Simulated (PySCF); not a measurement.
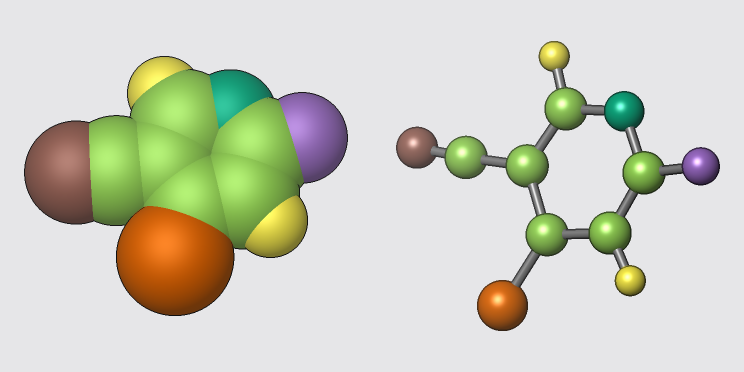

Two views of one molecule. Colours: nitrogen brown, carbon green, oxygen teal, fluorine purple, sulfur orange, hydrogen yellow.

The geometry was computed by an optimisation with PBE0-D3(BJ)/def2-SVP. No frequency run is at hand to confirm it as a minimum.

Question: Which formula does it have?

Answer: C₆H₂FNOS, 12 atoms: 6 carbon, 2 hydrogen, 1 fluorine, 1 nitrogen, 1 oxygen and 1 sulfur.

Question: Count the bonded pairs by element.

Answer: 5 C–C, 2 C–O, 2 C–H, 1 C–N, 1 C–F, 1 C–S.

Question: What is the point group of this geometry?

Answer: Cs.

Question: Does it have rings?

Answer: Independent rings (smallest set): 1 of 6 members, 1 of them aromatic.

The parts below concern this one geometry. Atoms keep their numbers from picture to picture.

### Shape

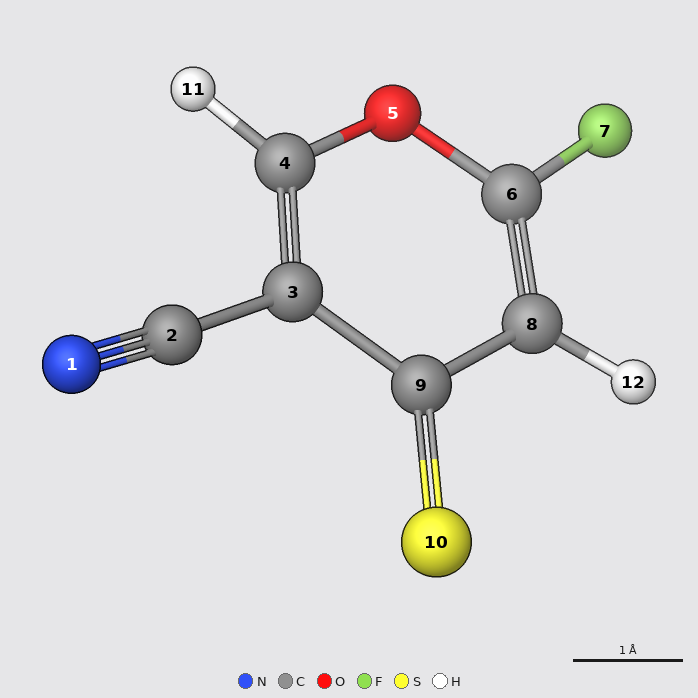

Atoms carry their numbers in the input. No frequency run is at hand to confirm it as a minimum.

Question: What is the geometry at C9?

Answer: C9 has 3 neighbours (C3 at 1.47, C8 at 1.44, S10 at 1.64 Å); the arrangement is trigonal planar.

Question: What is the geometry at C8?

Answer: C8 has 3 neighbours (C6 at 1.35, C9 at 1.44, H12 at 1.09 Å); the arrangement is trigonal planar.

Question: What is the geometry at C3?

Answer: C3 has 3 neighbours (C2 at 1.43, C4 at 1.36, C9 at 1.47 Å); the arrangement is trigonal planar.

Question: What is the geometry at C6?

Answer: C6 has 3 neighbours (O5 at 1.33, F7 at 1.30, C8 at 1.35 Å); the arrangement is trigonal planar.

Question: What is the dihedral angle C4–C3–C9–C8?

Answer: 0° in size, that is syn (eclipsed).

### Polarisability

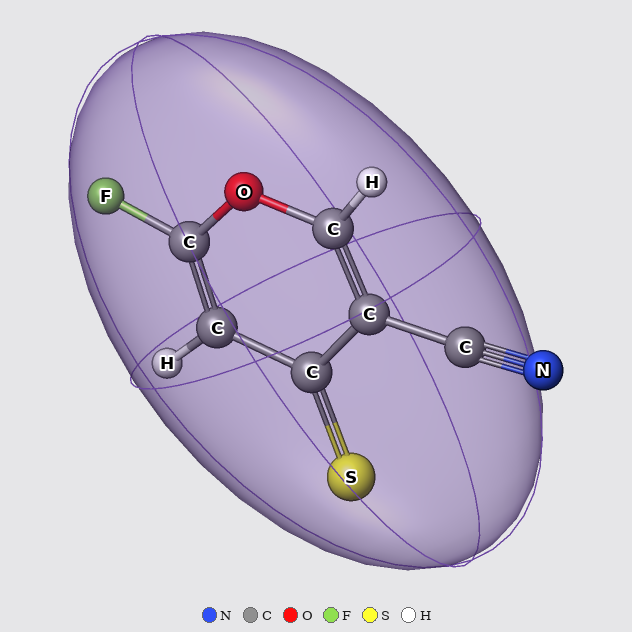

The ellipsoid shows the static dipole polarisability: its half-axes are proportional to the principal values. No frequency run is at hand to confirm it as a minimum. Computed with ωB97X-D/def2-SVPD in benzene (IEF-PCM) (PySCF 2.14.0).

Question: Give the principal values, the mean and the anisotropy.

Answer: Principal values 64.9, 124.1, 174.4 bohr³; mean 121.1 bohr³ (17.95 Å³); anisotropy 94.9 bohr³, so the longest axis is 2.69 times the shortest.

### Excitation

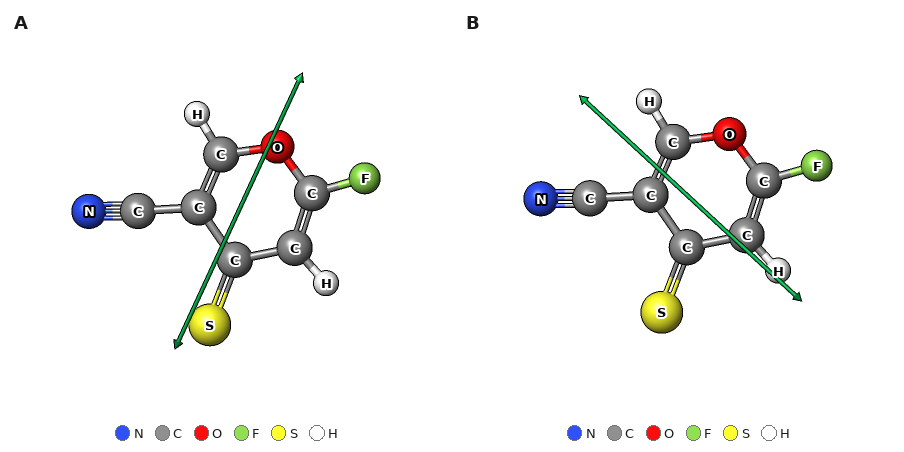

The double arrows show the directions of two transition dipoles from the ground state (lengths mean nothing). No frequency run is at hand to confirm it as a minimum. Method: TDDFT ωB97X-D/def2-SVPD, vertical, IEF-PCM benzene (non-equilibrium linear response), core orbitals frozen in the response (PySCF 2.14.0).

Question: One belongs to singlet state 2 and one to singlet state 5. Which is which?

Answer: A: state 2, 4.20 eV (295 nm), oscillator strength 0.41, mainly HOMO−1 → LUMO (weight 0.93).
B: state 5, 5.57 eV (223 nm), oscillator strength 0.098, mainly HOMO−2 → LUMO (weight 0.96).

### NMR shielding

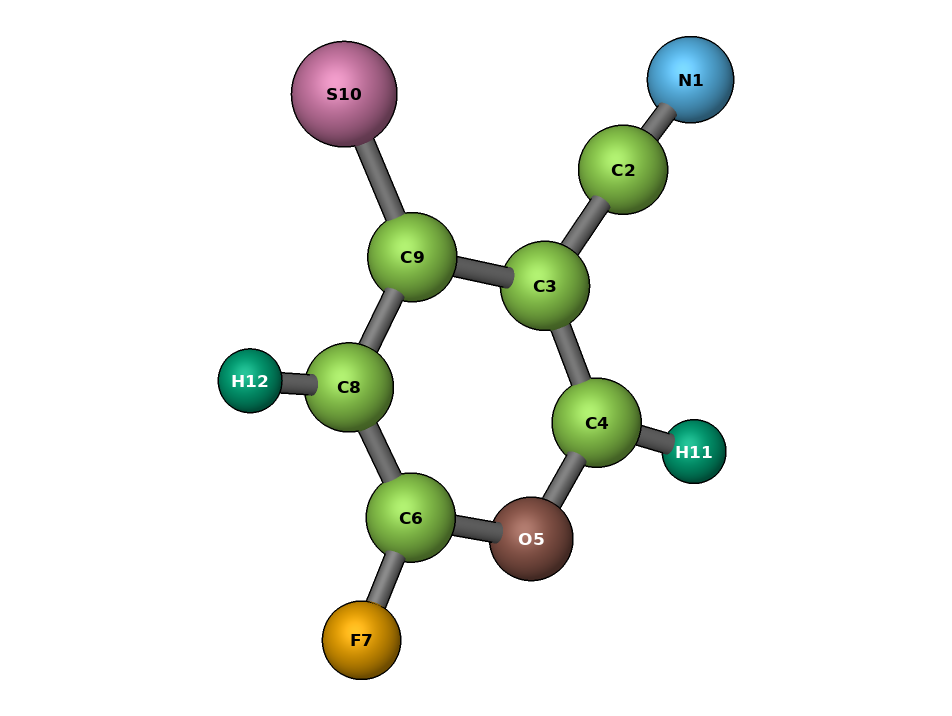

No frequency run is at hand to confirm it as a minimum. Level of theory: GIAO PBE0/pcSseg-1 NMR shielding, non-relativistic, IEF-PCM chloroform (PySCF 2.14.0). Principal shieldings σ11 ≤ σ22 ≤ σ33, span Ω = σ33 − σ11, skew κ = 3(σiso − σ22)/Ω.

Give the shielding tensors of the O atoms.

| atom | σ11 | σ22 | σ33 | σiso | Ω | κ |
| --- | --- | --- | --- | --- | --- | --- |
| O5 | −52.5 | 6.2 | 283.6 | 79.1 | 336.1 | 0.65 |

Shieldings and span in ppm.

Wall-clock times with 12 atoms in the input: PBE0/pcSseg-1 NMR shielding, 20 s; TDDFT wB97X-D/def2-SVPD, 42 s; PBE0-D3(BJ)/def2-SVP geometry optimisation, 88 s. They ran on one thread of Arm Neoverse V2. The times give a sense of scale, and aren't a controlled comparison. The hosts were shared with other jobs.
